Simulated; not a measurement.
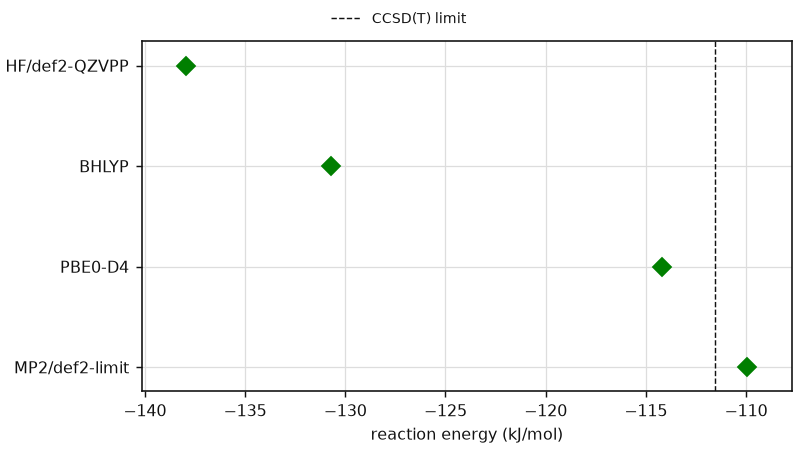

Electronic reaction energy of C₂H₇BOS (CCB(O)S) + H₂O (O) → BH₃SO₂ (OB(O)S) + C₂H₆ (CC) (SMILES in brackets) at several levels (functionals in def2-TZVPP unless a basis is named), isolated molecules at PBE0-D4 triple-zeta geometries, minima by their frequencies, no zero-point or thermal terms. The line is frozen-core CCSD(T) at the basis limit (MP2 extrapolated from triple and quadruple zeta, plus CCSD(T) less MP2 in a smaller set). No dispersion term is added to BHLYP. The limit lies 4.4 kJ/mol from CCSD(T)/def2-TZVPP, so the line itself is uncertain by a part of that.

### Which level comes closest to the line (CCSD(T) limit), and which misses most?

Closest MP2/def2-limit (−110.0 kJ/mol), against −111.6 kJ/mol; farthest HF/def2-QZVPP (−137.9 kJ/mol).

### Give the values.

```
         level  kJ/mol  less CCSD(T) limit
 HF/def2-QZVPP  −137.9               −26.4
         BHLYP  −130.7               −19.1
       PBE0-D4  −114.2                −2.6
MP2/def2-limit  −110.0                 1.6
 CCSD(T) limit  −111.6                 0.0
```

Caveats: one conformer of each flexible molecule.
